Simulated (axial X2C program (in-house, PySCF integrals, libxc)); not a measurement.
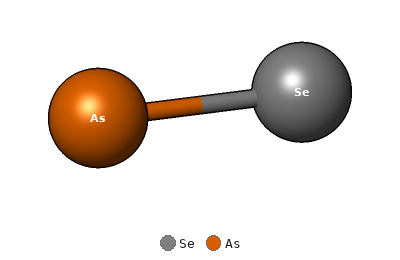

Figure 1. The molecule at the reference distance of 2.257 Å.

## Relativistic diatomic calculation for SeAs⁻

SeAs⁻, single determinant with Ω = 1. Computed at this level: HF, two-component X2C with atomic mean-field Coulomb and Gaunt terms, Se dyall-acv3z, As dyall-acv3z (cores contracted) (axial X2C program (in-house, PySCF integrals, libxc)).

**Input file**
```
{"zs": [34, 33], "q": -1, "bas": ["dyall-acv3z", "dyall-acv3z"], "levels": ["PBE0", "HF", "r2SCAN0"], "cc": true, "r0": 2.21, "thr": -2.0, "nmax": 90, "npts": 10, "nst": 2, "ntry": 6}
```

The line is the task of a batch: nuclear charges, charge, bases, the levels to run, a first guess of the distance and further settings. This report covers HF with spin-orbit coupling. The log is that of the reference distance 2.257 Å.

Launched within a batch (the task file carries these settings):
```bash
python <driver script> task.json out
```

**Log**
```
two-component X2C + atomic mean field  HF
basis functions 237  fitting functions 1318  grid points 5800
iter        total energy     max residual
   1      -4685.722698940     2.46e-01
   2      -4685.757095869     7.66e-03
   3      -4685.759023887     4.00e-03
   4      -4685.759518312     2.10e-03
   5      -4685.759826094     1.59e-03
   6      -4685.759999015     1.00e-03
   7      -4685.760063591     5.61e-04
   8      -4685.760093400     1.63e-04
   9      -4685.760097106     7.75e-05
  10      -4685.760097596     3.35e-05
  11      -4685.760097694     1.57e-05
  12      -4685.760097715     1.10e-05
  13      -4685.760097722     6.52e-06
  14      -4685.760097724     2.88e-06
  15      -4685.760097725     7.09e-07
converged
one-electron -7063.63248201  Coulomb 2286.29961174  exact exchange -169.79160353  xc functional 0.00000000  nuclear repulsion 263.06461261  atomic mean-field constant -1.70023653
correlated 12  virtual 310  natural virtual 90  E(MP2) -0.266857768  MP2 remainder -0.013692353
iter   CCSD correlation   residual
   1     -0.267762238   1.28e-01
   2     -0.275684084   5.06e-02
   3     -0.277811141   2.54e-02
   4     -0.278149739   1.30e-02
   5     -0.278376403   6.05e-03
   6     -0.278387248   2.13e-03
   7     -0.278389957   5.72e-04
   8     -0.278391538   1.64e-04
   9     -0.278389620   5.37e-05
  10     -0.278390025   2.20e-05
  11     -0.278389882   8.25e-06
  12     -0.278390005   3.44e-06
  13     -0.278389993   1.50e-06
(T) -0.015307182015974394  T1 0.0407  D1 0.0896  max T2 0.070
```

**The points of the curve**

```tsv
R (Å)	E (hartree)	dipole (D; origin at the first atom, positive when the second is positive)	highest filled (eV)	lowest empty (eV)
1.964	−4685.719232	−4.87	−1.56	4.02
2.054	−4685.742919	−4.60	−1.84	4.00
2.122	−4685.753075	−4.38	−2.03	3.98
2.189	−4685.758409	−4.17	−2.21	3.96
2.257	−4685.760098	−3.95	−2.36	3.93
2.336	−4685.758693	−3.72	−2.51	3.90
2.415	−4685.754763	−3.52	−2.62	3.86
2.517	−4685.747538	−3.36	−2.70	3.82
2.641	−4685.738197	−3.29	−2.75	3.80
2.821	−4685.728481	−3.16	−2.76	3.77
```

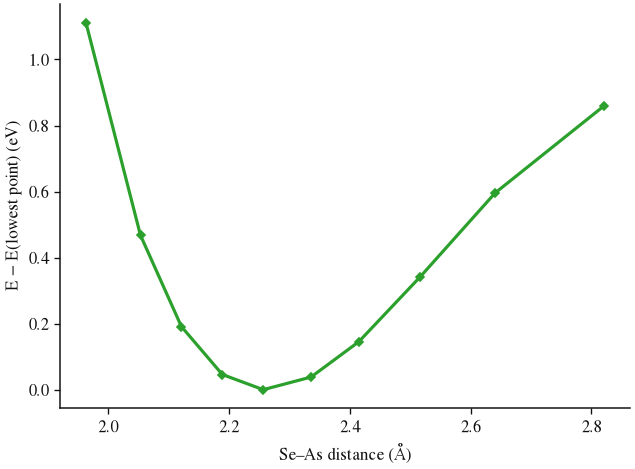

Figure 2. Energy at 10 bond lengths, for one set of occupations held fixed; the line joins the points. A polynomial of degree 6 through 9 points gives rₑ = 2.262 Å, ωₑ = 331.6 cm⁻¹, ωₑxₑ = 0.98 cm⁻¹ and Bₑ = 0.08519 cm⁻¹. The minimum lies 1.37 eV below Se⁻ + As, each computed as one determinant at the same level.

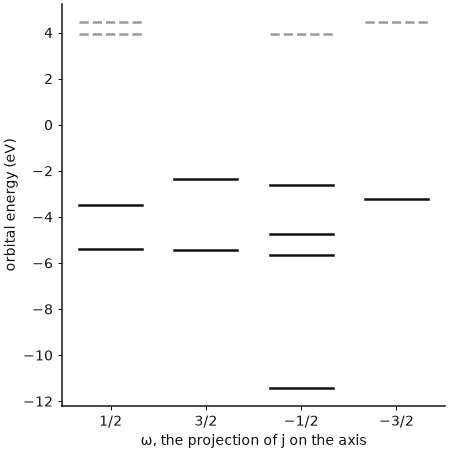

Figure 3. Orbital energies near the frontier at 2.26 Å, filled (solid) and empty (dashed). The highest filled spinor (3/2; 43 % Se p, 32 % As p) lies at −2.36 eV, the lowest empty one (1/2; 75 % As p, 18 % Se p) at 3.93 eV.

**Summary**

| quantity | value |
| --- | --- |
| outcome | converged |
| bond length rₑ | 2.262 Å |
| ωₑ | 331.6 cm⁻¹ |
| energy at the minimum | −4685.76010 hartree |
| depth below the fragments | 1.37 eV |
| hardware | 1 thread of Arm Neoverse V2, 24 GiB of memory available, shared host |
| wall time | 12 s |
| peak memory | 0.84 GiB |

**Notes**

Hartree–Fock lacks correlation, so it usually binds too weakly.
